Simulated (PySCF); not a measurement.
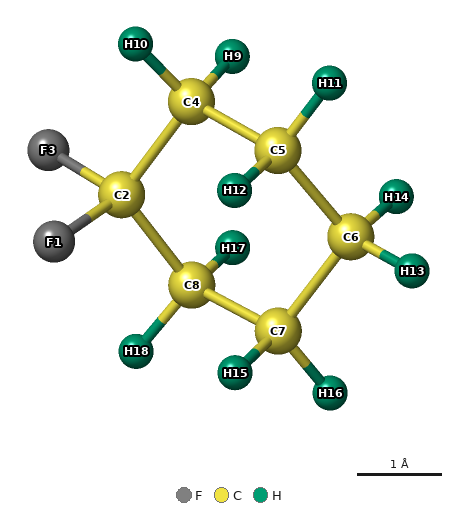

This is the input geometry for a relaxation of C$_{6}$H$_{10}$F$_{2}$. The picture is a ball-and-stick view, seen at a tilt.

The start comes from GFN2-xTB.

All numbers below come from PBE0-D3(BJ)/def2-SVP geometry optimisation, gas phase in PySCF 2.14.0, density-fitted response routines.

```xyz
18

F    -1.1616   -0.9916    1.6020
C    -0.9166   -1.0604    0.2573
F    -1.6773   -2.1190   -0.1694
C    -1.3919    0.2161   -0.4219
C    -0.5048    1.3912   -0.0181
C     0.9584    1.0936   -0.3336
C     1.4119   -0.1591    0.4109
C     0.5559   -1.3595    0.0144
H    -1.3514    0.0537   -1.5004
H    -2.4303    0.3962   -0.1379
H    -0.8319    2.2885   -0.5454
H    -0.6148    1.5687    1.0536
H     1.5777    1.9420   -0.0386
H     1.0793    0.9453   -1.4093
H     1.3201    0.0047    1.4865
H     2.4584   -0.3738    0.1903
H     0.6784   -1.5878   -1.0457
H     0.8319   -2.2425    0.5936
```

> What does the optimiser find from here?

H14 moves most after the best rigid fit: 0.060 Å. By element the largest moves are H 0.060 Å, F 0.051 Å, C 0.027 Å. Some distances before and after: C6–H14 1.093 → 1.105 Å, C2–F3 1.372 → 1.360 Å, C4–H10 1.092 → 1.101 Å, C2–C4 1.522 → 1.513 Å. Over 7 geometry steps the energy falls by 4.64 kJ/mol. Largest force component: 0.66 eV/Å at the start, 0.0096 eV/Å at the end.

Step by step:

```json
{"step": "0", "E − E(0), kJ/mol": "0.00", "largest force component, eV/Å": "0.6583"}
{"step": "1", "E − E(0), kJ/mol": "-3.58", "largest force component, eV/Å": "0.2605"}
{"step": "2", "E − E(0), kJ/mol": "-4.24", "largest force component, eV/Å": "0.1082"}
{"step": "3", "E − E(0), kJ/mol": "-4.49", "largest force component, eV/Å": "0.0548"}
{"step": "4", "E − E(0), kJ/mol": "-4.59", "largest force component, eV/Å": "0.0438"}
{"step": "5", "E − E(0), kJ/mol": "-4.62", "largest force component, eV/Å": "0.0394"}
{"step": "6", "E − E(0), kJ/mol": "-4.63", "largest force component, eV/Å": "0.0267"}
{"step": "7", "E − E(0), kJ/mol": "-4.64", "largest force component, eV/Å": "0.0096"}
```

The structure at the end:

```xyz
18

F    -1.1289   -0.9518    1.6014
C    -0.9180   -1.0637    0.2543
F    -1.6740   -2.1150   -0.1618
C    -1.3932    0.2067   -0.4167
C    -0.5125    1.3918   -0.0341
C     0.9605    1.1029   -0.3086
C     1.4175   -0.1698    0.3984
C     0.5462   -1.3619    0.0170
H    -1.3678    0.0369   -1.5053
H    -2.4443    0.3673   -0.1319
H    -0.8414    2.2924   -0.5754
H    -0.6494    1.6026    1.0400
H     1.5806    1.9567    0.0074
H     1.1148    0.9919   -1.3976
H     1.3583   -0.0230    1.4901
H     2.4716   -0.3880    0.1674
H     0.6657   -1.6074   -1.0506
H     0.8056   -2.2624    0.5944
```

After the run, drawn alike:

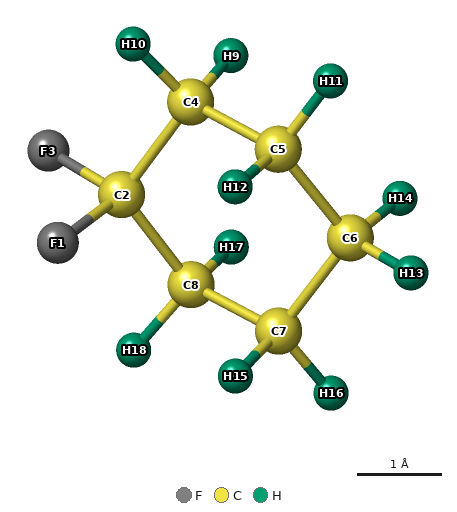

Run time: the PBE0-D3(BJ)/def2-SVP geometry optimisation behind this (18 atoms in its input) took 82 s on one thread (processor not recorded).
